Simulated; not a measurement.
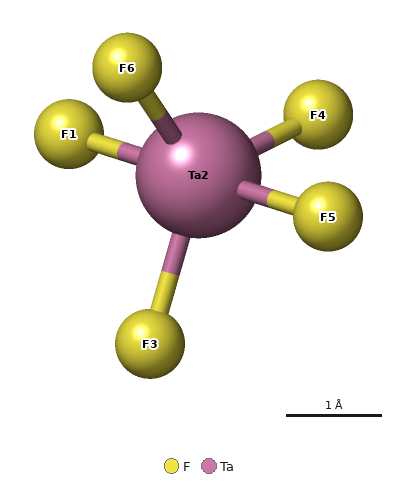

Figure 1. The structure (ball-and-stick view, seen at a tilt; atoms are numbered from 1 in the order of the input). Sticks mark near contacts.

## Run report: TaF$_{5}$, energy and gradient calculation

System: TaF$_{5}$, multiplicity 3, SMILES F[Ta](F)(F)(F)F.
Method: MP2/ANO-RCC-MB, UHF, sfX2C.

The run did not end well. The geometry is that of the parent species in another charge or spin state. The geometry comes from this level: PBE0-D4/def2-TZVP.

The input
```yaml
crystal:
  periodic: [false, false, false]
  atoms:
    - symbol: F
      position_ang: [-1.030170, -1.289830, 0.890600]
    - symbol: Ta
      position_ang: [0.000080, -0.000050, 0.000020]
    - symbol: F
      position_ang: [1.542230, -0.861760, 0.535750]
    - symbol: F
      position_ang: [-0.806180, -0.458120, -1.596180]
    - symbol: F
      position_ang: [1.030090, 1.290020, -0.890420]
    - symbol: F
      position_ang: [-0.736030, 1.319740, 1.060250]
basis:
  gaussian: {orbitals: ANO-RCC-MB.json}
magnetization: {spin_polarized: true, initial_magnetization: 2}
hamiltonian: {pseudopotentials: {relativity: scalar}}
correlation: {method: mp2, electrons: all}
output: {forces: true, orbitals: {seedname: orbitals}}
```

Run on 1 thread of Arm Neoverse V2, 112 GiB of memory available, shared host.

Launch command:
```bash
dft run in.yaml --threads 1 --pin off --max-ram 3480MiB --events-out events.jsonl --progress --plain --runs-dir runs
```

Output
```
Functional definition: HF
  name "HF"
  exchange = exact_x
  correlation = 0
992 factors; integrals over basis functions are off by at most 7.9e-5 eV
mean field evaluation 1: about -438069.2426 eV, gradient 3.0e1 eV
mean field evaluation 2: about -438069.4474 eV, gradient 3.0e1 eV
mean field evaluation 4: about -438082.7811 eV, gradient 3.8e0 eV
mean field evaluation 8: about -438083.0062 eV, gradient 6.8e-2 eV
mean field evaluation 16: about -438083.0000 eV, gradient 2.7e-3 eV
mean field evaluation 32: about -438083.7939 eV, gradient 2.3e-4 eV
mean field evaluation 64: about -438080.9711 eV, gradient 6.6e-4 eV
mean field evaluation 96: about -438082.5819 eV, gradient 8.4e-2 eV
mean field evaluation 128: about -438082.7462 eV, gradient 2.5e-3 eV
mean field evaluation 160: about -438082.7712 eV, gradient 5.7e-6 eV
mean field evaluation 192: about -438082.1994 eV, gradient 2.7e-1 eV
mean field evaluation 224: about -438083.7939 eV, gradient 4.7e-3 eV
mean field evaluation 256: about -438082.1760 eV, gradient 3.3e-1 eV
mean field evaluation 288: about -438083.7936 eV, gradient 2.0e-5 eV
mean field evaluation 320: about -438083.1673 eV, gradient 1.9e0 eV
mean field evaluation 352: about -438083.7938 eV, gradient 4.9e-2 eV
mean field evaluation 384: about -438083.7390 eV, gradient 7.2e-1 eV
mean field evaluation 416: about -438083.7936 eV, gradient 1.5e-1 eV
mean field evaluation 448: about -438083.7938 eV, gradient 7.2e-2 eV
mean field evaluation 480: about -438082.9209 eV, gradient 2.1e0 eV
```

What the run reported

```json
{"quantity": "outcome", "value": "stopped at the time limit"}
{"quantity": "wall time", "value": "4.1 min"}
{"quantity": "peak memory", "value": "0.57 GiB"}
```

Settings chosen away from the usual ones: partner set to triplet (from base). The run was cut off by its time limit, so the output is incomplete.
